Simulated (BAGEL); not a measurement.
# BSiN2H5 (SMILES N[SiH]1BN1) at B3LYP/cc-pVDZ (density fitting with qzvpp-jkfit)

What is the energy change on altering one bond length of BSiN2H5 at B3LYP/cc-pVDZ (density fitting with qzvpp-jkfit)? 

The results are computed with BAGEL 1.2.2.

18 further runs of the same task are left out: 2 that didn't finish, 16 set aside as unsound or not needed.

### 1 The system as given

The species is BSiN2H5 (9 atoms), meant as a singlet with charge 0. SMILES: `N[SiH]1BN1`. The coordinates come from a PBE0-D4/def2-TZVP relaxation. This is one conformer, not always the lowest.

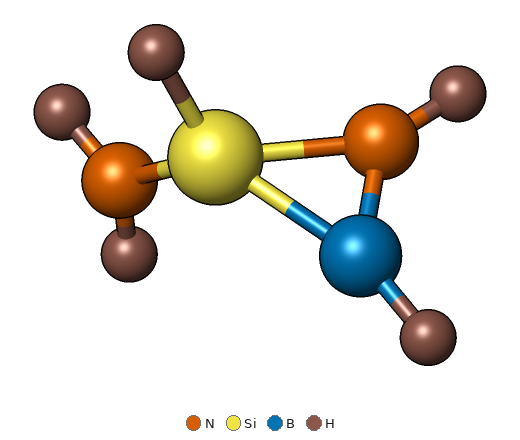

The structure, seen from a chosen angle (nitrogen orange, silicon yellow, boron blue, hydrogen brown).

### 2 The energy at B3LYP/cc-pVDZ (density fitting with qzvpp-jkfit)

job.json reads:

```json
{ "bagel" : [

{
  "title" : "molecule",
  "basis" : "cc-pvdz.json",
  "df_basis" : "qzvpp-jkfit",
  "angstrom" : true,
  "geometry" : [
    { "atom" : "N", "xyz" : [   -0.637800,    1.588100,    0.218200 ] },
    { "atom" : "Si", "xyz" : [    0.258900,    0.175500,    0.530500 ] },
    { "atom" : "B", "xyz" : [   -0.233900,   -1.625800,    0.110200 ] },
    { "atom" : "N", "xyz" : [    0.650500,   -0.971600,   -0.738400 ] },
    { "atom" : "H", "xyz" : [   -0.221300,    2.503300,    0.212900 ] },
    { "atom" : "H", "xyz" : [   -1.561800,    1.577300,   -0.177300 ] },
    { "atom" : "H", "xyz" : [    1.441200,    0.620900,    1.305200 ] },
    { "atom" : "H", "xyz" : [   -0.741300,   -2.702400,    0.114400 ] },
    { "atom" : "H", "xyz" : [    1.134000,   -1.211600,   -1.592900 ] }
  ]
},
{
  "title" : "ks",
  "xc_func" : "b3lyp"
},
{
  "title" : "print",
  "file" : "orbitals.molden",
  "orbitals" : true
}

]}
```

The basis set cc-pVDZ is read from a file made from the Basis Set Exchange's data (not shown).

Command:

```bash
$ BAGEL_NUM_THREADS=1 BAGEL job.json > job.out
```

The log of the run:

```text
* using 1 threads per process

  ===============================================================
  ===============================================================

  *** Geometry ***

  { "atom" : "N", "xyz" : [     -1.205267,      3.001074,      0.412338 ] },
  { "atom" : "Si", "xyz" : [      0.489250,      0.331647,      1.002500 ] },
  { "atom" : "B", "xyz" : [     -0.442007,     -3.072317,      0.208248 ] },
  { "atom" : "N", "xyz" : [      1.229267,     -1.836058,     -1.395374 ] },
  { "atom" : "H", "xyz" : [     -0.418196,      4.730551,      0.402323 ] },
  { "atom" : "H", "xyz" : [     -2.951374,      2.980665,     -0.335048 ] },
  { "atom" : "H", "xyz" : [      2.723473,      1.173331,      2.466471 ] },
  { "atom" : "H", "xyz" : [     -1.400854,     -5.106796,      0.216185 ] },
  { "atom" : "H", "xyz" : [      2.142949,     -2.289592,     -3.010145 ] },

  Number of auxiliary basis functions:      447

  Since a DF basis is specified, we compute 2- and 3-index integrals:
    o Being stored without compression. Storage requirement is 0.026 GB

  Number of basis functions:       85
  Number of electrons      :       38

    * METHOD: MOLECULE                             0.21

  *** Kohn-Sham DFT ***

    * Removing 16504 points whose weight is below 1.00e-10
    * Grid points: 117650

  === Nuclear Repulsion ===
   149.9626743324

       - DIIS with orbital gradients will be used.

  === KS iteration (b3lyp / cc-pvdz.json) ===
      0       -403.20129735          0.09639629           0.37
      1       -399.80201515          0.14879907           0.36
      2       -408.86037065          0.11009606           0.36
      3       -423.10644687          0.07746636           0.35
      4       -426.23022281          0.03775355           0.35
      5       -426.63360098          0.02188184           0.36
      6       -426.75791958          0.01732543           0.35
      7       -426.88072932          0.00570174           0.35
      8       -426.89700353          0.00143296           0.35
      9       -426.89794621          0.00065850           0.35
     10       -426.89816545          0.00021355           0.35
     11       -426.89818587          0.00006186           0.35
     12       -426.89818794          0.00002754           0.36
     13       -426.89818785          0.00003071           0.35
     14       -426.89818832          0.00000215           0.35
     15       -426.89818832          0.00000074           0.35
     16       -426.89818832          0.00000022           0.35
     17       -426.89818832          0.00000005           0.36
     18       -426.89818832          0.00000002           0.38
     19       -426.89818832          0.00000001           0.36
    * SCF iteration converged.

    * Permanent dipole moment:
           (   -0.052883,    -0.604309,     0.605379) a.u.

    * METHOD: KS                                   7.83

    * METHOD: PRINT                                0.02

  ===============================================================
```

Run time: 8.4 s. Hardware: 1 thread of Arm Neoverse V1, shared host; peak memory 0.46 GiB.

### 3 The distorted shape at the same level

input.json reads:

```json
{ "bagel": [

{
  "title": "molecule",
  "basis": "cc-pvdz.json",
  "df_basis": "qzvpp-jkfit",
  "angstrom": true,
  "geometry": [
    { "atom": "N", "xyz": [   -1.086148,    2.294396,    0.062051 ] },
    { "atom": "Si", "xyz": [    0.258900,    0.175500,    0.530500 ] },
    { "atom": "B", "xyz": [   -0.233900,   -1.625800,    0.110200 ] },
    { "atom": "N", "xyz": [    0.650500,   -0.971600,   -0.738400 ] },
    { "atom": "H", "xyz": [   -0.669648,    3.209596,    0.056751 ] },
    { "atom": "H", "xyz": [   -2.010148,    2.283596,   -0.333449 ] },
    { "atom": "H", "xyz": [    1.441200,    0.620900,    1.305200 ] },
    { "atom": "H", "xyz": [   -0.741300,   -2.702400,    0.114400 ] },
    { "atom": "H", "xyz": [    1.134000,   -1.211600,   -1.592900 ] }
  ]
},
{ "title": "ks", "xc_func": "b3lyp" },
{ "title": "print", "file": "orbitals.molden", "orbitals": true }

]}
```

The basis set cc-pVDZ is read from a file made from the Basis Set Exchange's data (not shown).

Command:

```bash
$ BAGEL_NUM_THREADS=1 BAGEL input.json > input.out
```

The log of the run:

```text
* using 1 threads per process

  ===============================================================
  ===============================================================

  *** Geometry ***

  { "atom" : "N", "xyz" : [     -2.052522,      4.335780,      0.117259 ] },
  { "atom" : "Si", "xyz" : [      0.489250,      0.331647,      1.002500 ] },
  { "atom" : "B", "xyz" : [     -0.442007,     -3.072317,      0.208248 ] },
  { "atom" : "N", "xyz" : [      1.229267,     -1.836058,     -1.395374 ] },
  { "atom" : "H", "xyz" : [     -1.265451,      6.065257,      0.107244 ] },
  { "atom" : "H", "xyz" : [     -3.798629,      4.315371,     -0.630127 ] },
  { "atom" : "H", "xyz" : [      2.723473,      1.173331,      2.466471 ] },
  { "atom" : "H", "xyz" : [     -1.400854,     -5.106796,      0.216185 ] },
  { "atom" : "H", "xyz" : [      2.142949,     -2.289592,     -3.010145 ] },

  Number of auxiliary basis functions:      447

  Since a DF basis is specified, we compute 2- and 3-index integrals:
    o Being stored without compression. Storage requirement is 0.026 GB

  Number of basis functions:       85
  Number of electrons      :       38

    * METHOD: MOLECULE                             0.21

  *** Kohn-Sham DFT ***

    * Removing 15304 points whose weight is below 1.00e-10
    * Grid points: 118850

  === Nuclear Repulsion ===
   134.0614295130

       - DIIS with orbital gradients will be used.

  === KS iteration (b3lyp / cc-pvdz.json) ===
      0       -402.18597957          0.09079172           0.38
      1       -390.95993902          0.10415007           0.36
      2       -371.69151949          0.20365471           0.36
      3       -397.61454097          0.11676177           0.35
      4       -421.33853155          0.07736586           0.36
      5       -426.22643289          0.03092346           0.36
      6       -418.81116534          0.07795189           0.36
      7       -426.47635301          0.02330123           0.37
      8       -426.77551652          0.00391796           0.37
      9       -426.78415813          0.00152566           0.35
     10       -426.78519348          0.00059153           0.36
     11       -426.78538365          0.00014082           0.36
     12       -426.78538662          0.00012054           0.36
     13       -426.78539579          0.00002513           0.37
     14       -426.78539611          0.00000813           0.36
     15       -426.78539616          0.00000309           0.35
     16       -426.78539617          0.00000142           0.35
     17       -426.78539617          0.00000052           0.35
     18       -426.78539617          0.00000032           0.35
     19       -426.78539617          0.00000008           0.36
     20       -426.78539617          0.00000010           0.36
     21       -426.78539617          0.00000001           0.36
     22       -426.78539617          0.00000001           0.36
    * SCF iteration converged.

    * Permanent dipole moment:
           (   -0.691427,     0.642705,     0.480991) a.u.

    * METHOD: KS                                   9.05

    * METHOD: PRINT                                0.02

  ===============================================================
```

Wall time 9.6 s (1 thread of Arm Neoverse V1, shared host); peak memory 0.46 GiB.

### 4 Results

At B3LYP/cc-pVDZ (density fitting with qzvpp-jkfit):

| quantity | value |
| --- | --- |
| first shape: total energy | -426.89819 Eh |
| first shape: dipole moment | 2.18 D |
| first shape: HOMO energy | -6.18 eV |
| first shape: LUMO energy | 0.00 eV |
| first shape: HOMO–LUMO gap | 6.18 eV |
| distorted shape: total energy | -426.78540 Eh |
| distorted shape: dipole moment | 2.69 D |
| distorted shape: HOMO energy | -4.83 eV |
| distorted shape: LUMO energy | -1.71 eV |
| distorted shape: HOMO–LUMO gap | 3.12 eV |
| energy change with the N1–Si2 bond stretched from 1.702 to 2.553 Å | 3.069 eV |

**Reading.** With the N1–Si2 bond stretched from 1.702 to 2.553 Å the energy rises by 3.07 eV (296 kJ/mol). The first shape isn't relaxed at this level, so the change isn't measured from a minimum.
